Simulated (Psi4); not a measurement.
## BF: geometry relaxation (part 1 of 2)

BF (13768-60-0), computed with wB97X-D/6-31G*, RKS (Psi4 1.11).

The geometry comes from this level: PBE0-D4/def2-TZVP.

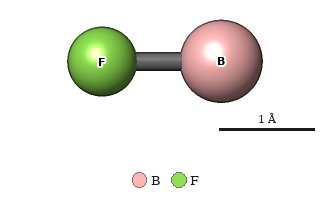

Fig. 1: The starting structure (ball-and-stick view, seen on its broad side).

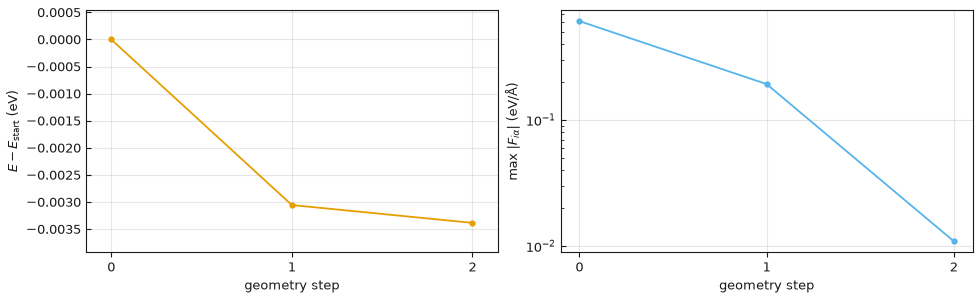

Fig. 2: Progress of the relaxation, step by step (steps are counted from 0). The energy falls by 0.003 eV in 2 geometry steps. The largest force component goes from 0.61 to 0.011 eV/Å. The largest moves after the best rigid fit, 0.006 Å, are those of B1 and F2. Largest moves by element: F 0.006 Å, B 0.006 Å. Distances before and after: B1–F2 1.263 → 1.275 Å. (Atoms are counted from 1 in the order of the input.)

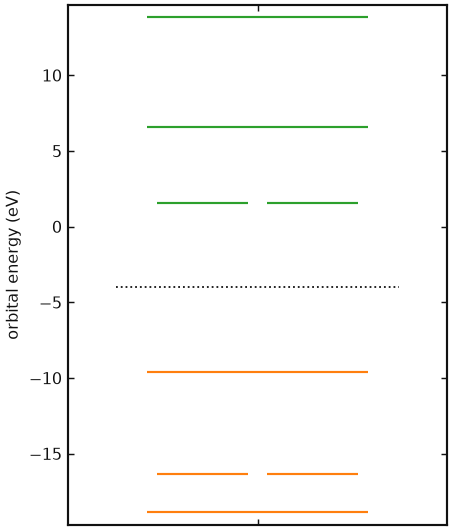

Fig. 3: Orbital energies near the frontier; the dotted line parts filled from empty levels, and levels within 0.02 eV of each other stand side by side. Highest filled −9.58 eV, lowest empty 1.54 eV, 11.12 eV apart.

These pictures come from the run below.

The input (calc.in):
```
memory 1600 mb

molecule {
  0 1
  B      0.000000     0.000000    -0.009350
  F      0.000000     0.000000     1.253740
}

set globals {
  basis 6-31G*
  reference rks
}

energy_value, wavefunction = optimize('wb97x-d', return_wfn=True)
```

Launched with:
```bash
psi4 calc.in calc.out -n 1
```

Output:
```
Psi4 1.11 release

gradient() will perform analytic gradient computation.

   => Loading Basis Set <=

    Name: 6-31G*
    Role: ORBITAL
    Keyword: BASIS

   => WB97X-D: Empirical Dispersion <=

    Chai and Head-Gordon Dispersion Correction

        s6 =       1.000000

         ---------------------------------------------------------
                                   SCF
                              RKS Reference
                        1 Threads,   1525 MiB Core
         ---------------------------------------------------------

  ==> Geometry <==

    Molecular point group: c2v
    Full point group: C_inf_v

    Geometry (in Angstrom), charge = 0, multiplicity = 1:

       Center              X                  Y                   Z               Mass
    ------------   -----------------  -----------------  -----------------  -----------------
         B            0.000000000000     0.000000000000    -0.799684288877    11.009305360000
         F            0.000000000000     0.000000000000     0.463405711123    18.998403162730

  Running in c2v symmetry.

  Rotational constants: A = ************  B =      1.51595  C =      1.51595 [cm^-1]
  Rotational constants: A = ************  B =  45446.91637  C =  45446.91637 [MHz]
  Nuclear repulsion =   18.852951476260600

  Charge       = 0
  Multiplicity = 1
  Electrons    = 14
  Nalpha       = 7
  Nbeta        = 7

  ==> Algorithm <==

  SCF Algorithm Type is DF.
  DIIS enabled.
  MOM disabled.
  Fractional occupation disabled.
  Guess Type is SAD.
  Energy threshold   = 1.00e-08
  Density threshold  = 1.00e-08
  Integral threshold = 1.00e-12

  ==> Primary Basis <==

  Basis Set: 6-31G*
    Blend: 6-31G*
    Number of shells: 12
    Number of basis functions: 30
    Number of Cartesian functions: 30
    Spherical Harmonics?: false
    Max angular momentum: 2

  ==> DFT Potential <==

   => LibXC <=

    Version 7.1.2

   => Composite Functional: WB97X-D <=

    wB97X-D Hyb-GGA Exchange-Correlation Functional

    Deriv               =              1
    GGA                 =           TRUE
    Meta                =          FALSE

    Exchange Hybrid     =           TRUE
    MP2 Hybrid          =          FALSE

   => Exchange-Correlation Functionals <=

    1.0000   wB97X-D range-separated functional

   => Exact (HF) Exchange <=

    0.7780            HF,LR [omega = 0.2000]
    0.2220               HF

   => LibXC Density Thresholds  <==

    XC_HYB_GGA_XC_WB97X_D:  1.00E-14

   => Molecular Quadrature <=

    Radial Scheme          =       TREUTLER
    Pruning Scheme         =           NONE
    Nuclear Scheme         =       TREUTLER

    Blocking Scheme        =         OCTREE
    BS radius alpha        =              1
    Pruning alpha          =              1
    Radial Points          =             75
    Spherical Points       =            302
    Total Points           =          42956
    Total Blocks           =            383
    Max Points             =            256
    Max Functions          =             30
    Weights Tolerance      =       1.00E-15

   => Loading Basis Set <=

    Name: (6-31G* AUX)
    Role: JKFIT
    Keyword: DF_BASIS_SCF

  ==> Integral Setup <==

  DFHelper Memory: AOs need 0.004 GiB; user supplied 1.082 GiB.
  SCF_SUBTYPE=INCORE selected. In-core MEM_DF algorithm will be used.
  Using in-core AOs.

  ==> MemDFJK: Density-Fitted J/K Matrices <==

    J tasked:                   Yes
    K tasked:                   Yes
    wK tasked:                  Yes
    Omega:                2.000E-01
    Memory [MiB]:              1107
    Algorithm:                 Core
    Schwarz Cutoff:           1E-12
    Mask sparsity (%):       0.0000
    Fitting Condition:        1E-10

   => Auxiliary Basis Set <=

  Basis Set: (6-31G* AUX)
    Blend: CC-PVDZ-JKFIT
    Number of shells: 48
    Number of basis functions: 162
    Number of Cartesian functions: 162
    Spherical Harmonics?: false
    Max angular momentum: 3

  Cached 100.0% of DFT collocation blocks in 0.036 [GiB].

  Minimum eigenvalue in the overlap matrix is 6.2693144945E-03.
  Reciprocal condition number of the overlap matrix is 1.2484579230E-03.
    Using symmetric orthogonalization.

  ==> Pre-Iterations <==

  SCF Guess: Superposition of Atomic Densities via on-the-fly atomic UHF (no occupation information).

   -------------------------
    Irrep   Nso     Nmo
   -------------------------
     A1        16      16
     A2         2       2
     B1         6       6
     B2         6       6
   -------------------------
    Total      30      30
   -------------------------

  ==> Iterations <==

                           Total Energy        Delta E     RMS |[F,P]|

   @DF-RKS iter SAD:  -124.06385479481548   -1.24064e+02   0.00000e+00
   @DF-RKS iter   1:  -124.60232803149314   -5.38473e-01   1.27217e-02 ADIIS/DIIS
   @DF-RKS iter   2:  -124.60024086413458    2.08717e-03   1.40270e-02 ADIIS/DIIS
   @DF-RKS iter   3:  -124.61924258569124   -1.90017e-02   1.03225e-03 ADIIS/DIIS
   @DF-RKS iter   4:  -124.61938061841727   -1.38033e-04   1.19751e-04 ADIIS/DIIS
   @DF-RKS iter   5:  -124.61938415123601   -3.53282e-06   1.39047e-05 DIIS
   @DF-RKS iter   6:  -124.61938423695752   -8.57215e-08   2.71201e-06 DIIS
   @DF-RKS iter   7:  -124.61938423967663   -2.71912e-09   3.82617e-07 DIIS
   @DF-RKS iter   8:  -124.61938423972482   -4.81890e-11   8.63930e-08 DIIS
   @DF-RKS iter   9:  -124.61938423972627   -1.44951e-12   5.50042e-09 DIIS
  Energy and wave function converged.

  ==> Post-Iterations <==

   Electrons on quadrature grid:
      Ntotal   =   14.0000003611 ; deviation = 3.611e-07

    Orbital Energies [Eh]
    ---------------------

    Doubly Occupied:

       1A1   -24.906062     2A1    -6.949325     3A1    -1.389861
       4A1    -0.697824     1B2    -0.604672     1B1    -0.604672
       5A1    -0.350551

    Virtual:

       2B2     0.058760     2B1     0.058760     6A1     0.243710
       3B2     0.508255     3B1     0.508255     7A1     0.550103
       8A1     0.695263     9A1     1.147881     4B2     1.253574
       4B1     1.253574    10A1     1.299646     1A2     1.299646
       5B2     1.420971     5B1     1.420971    11A1     1.697300
      12A1     1.927426     2A2     1.927435    13A1     1.939168
       6B2     2.441724     6B1     2.441724    14A1     3.298642
      15A1     3.475556    16A1     4.205145

    Final Occupation by Irrep:
             A1    A2    B1    B2
    DOCC [     5,    0,    1,    1 ]
    NA   [     5,    0,    1,    1 ]
    NB   [     5,    0,    1,    1 ]

  @DF-RKS Final Energy:  -124.61938423972627

   => Energetics <=

    Nuclear Repulsion Energy =             18.8529514762605999
    One-Electron Energy =                -208.9914837402020282
    Two-Electron Energy =                  75.6665051641759732
    DFT Exchange-Correlation Energy =     -10.1473552212009359
    Empirical Dispersion Energy =          -0.0000019187598634
    VV10 Nonlocal Energy =                  0.0000000000000000
    Total Energy =                       -124.6193842397262728

Computation Completed

Properties will be evaluated at   0.000000,   0.000000,   0.000000 [a0]

Properties computed using the SCF density matrix

 Multipole Moments:

 ------------------------------------------------------------------------------------
     Multipole            Electronic (a.u.)      Nuclear  (a.u.)        Total (a.u.)
 ------------------------------------------------------------------------------------

 L = 1.  Multiply by 2.5417464519 to convert [e a0] to [Debye]
 Dipole X            :          0.0000000            0.0000000            0.0000000
 Dipole Y            :          0.0000000            0.0000000            0.0000000
 Dipole Z            :          0.0987755            0.3254674            0.4242430
 Magnitude           :                                                    0.4242430

 ------------------------------------------------------------------------------------

	total time  =          2 seconds =       0.03 minutes

         ------------------------------------------------------------
                                   SCF GRAD
         ------------------------------------------------------------

  ==> Geometry <==

    Molecular point group: c2v
    Full point group: C_inf_v

    Geometry (in Angstrom), charge = 0, multiplicity = 1:

       Center              X                  Y                   Z               Mass
    ------------   -----------------  -----------------  -----------------  -----------------
         B            0.000000000000     0.000000000000    -0.799684288877    11.009305360000
         F            0.000000000000     0.000000000000     0.463405711123    18.998403162730

  Nuclear repulsion =   18.852951476260600

  ==> Basis Set <==

  Basis Set: 6-31G*
    Blend: 6-31G*
    Number of shells: 12
    Number of basis functions: 30
    Number of Cartesian functions: 30
    Spherical Harmonics?: false
    Max angular momentum: 2

  ==> DFJKGrad: Density-Fitted SCF Gradients <==

    Gradient:                    1
    J tasked:                  Yes
    K tasked:                  Yes
    wK tasked:                 Yes
    Omega:               2.000E-01
    Integrals threads:           1
    Memory [MiB]:             1144
    Schwarz Cutoff:          1E-12
    Fitting Condition:       1E-10

   => Auxiliary Basis Set <=

  Basis Set: (6-31G* AUX)
    Blend: CC-PVDZ-JKFIT
    Number of shells: 48
    Number of basis functions: 162
    Number of Cartesian functions: 162
    Spherical Harmonics?: false
    Max angular momentum: 3

   => Molecular Quadrature <=

    Radial Scheme          =       TREUTLER
    Pruning Scheme         =           NONE
    Nuclear Scheme         =       TREUTLER

    Blocking Scheme        =         OCTREE
    BS radius alpha        =              1
    Pruning alpha          =              1
    Radial Points          =             75
    Spherical Points       =            302
    Total Points           =          42956
    Total Blocks           =            383
    Max Points             =            256
    Max Functions          =             30
    Weights Tolerance      =       1.00E-15

  -Total Gradient:
     Atom            X                  Y                   Z
    ------   -----------------  -----------------  -----------------
       1        0.000000000000     0.000000000000     0.011857895943
       2        0.000000000000     0.000000000000    -0.011594450277

	total time  =          0 seconds =       0.00 minutes

    			-----------------------------------------

    			 OPTKING 3.0: for geometry optimizations

    			        with contributions from

    			-----------------------------------------

	                            ===> Fragment 1 <==

	 Z (Atomic Numbers)          Masses                          Geom
	       5.000000            11.009305          0.00000000  0.00000000 -1.51118429
	       9.000000            18.998403          0.00000000  0.00000000  0.87570988

	 - Coordinate -           - BOHR/RAD -       - ANG/DEG -
	 R(1,2)           =         2.386894           1.263090

	        --- Internal Coordinate Step in ANG or DEG, aJ/ANG or AJ/DEG ---
	-------------------------------------------------------------------------------
	           Coordinate      Previous         Force          Change          New
	           ----------      --------        ------          ------        ------
	               R(1,2)       1.26309        0.09661        0.00789       1.27098
	-------------------------------------------------------------------------------

	                                 ==> Convergence Check <==

	Measures of convergence in internal coordinates in au.

	Criteria marked as inactive (o), active & met (*), and active & unmet ( ).

	----------------------------------------------------------------------------------------------~
	   Step    Total Energy     Delta E     Max Force     RMS Force      Max Disp      RMS Disp   ~
	----------------------------------------------------------------------------------------------~
	  Convergence Criteria     1.00e-06 *    3.00e-04 *             o    1.20e-03 *             o~
	----------------------------------------------------------------------------------------------~
	     1    -124.61938424   -1.25e+02      1.17e-02      1.17e-02 o    1.49e-02      1.49e-02 o  ~
	----------------------------------------------------------------------------------------------

Next Geometry in Ang
	Fragment 1 (Ang)

	    B   0.0000000000   0.0000000000  -0.8036316669
	    F   0.0000000000   0.0000000000   0.4673530892

    Structure for next step:
    Molecular point group: c2v
    Full point group: C_inf_v

    Geometry (in Angstrom), charge = 0, multiplicity = 1:

    B            0.000000000000     0.000000000000    -0.804682596512
    F            0.000000000000     0.000000000000     0.466302159555

gradient() will perform analytic gradient computation.

  ==> Geometry <==

    Molecular point group: c2v
    Full point group: C_inf_v

    Geometry (in Angstrom), charge = 0, multiplicity = 1:

       Center              X                  Y                   Z               Mass
    ------------   -----------------  -----------------  -----------------  -----------------
         B            0.000000000000     0.000000000000    -0.804682596512    11.009305360000
         F            0.000000000000     0.000000000000     0.466302159555    18.998403162730

  Running in c2v symmetry.

  Rotational constants: A = ************  B =      1.49717  C =      1.49717 [cm^-1]
  Rotational constants: A = ************  B =  44884.08036  C =  44884.08036 [MHz]
  Nuclear repulsion =   18.735845860046179

  Charge       = 0
  Multiplicity = 1
  Electrons    = 14
  Nalpha       = 7
  Nbeta        = 7

  ==> Algorithm <==
```

Time and hardware: the Psi4 run behind this (2 atoms in its input) took 8.4 s on one thread of Intel Xeon Platinum 8259CL (Skylake/Cascade Lake). The host was shared with other jobs.
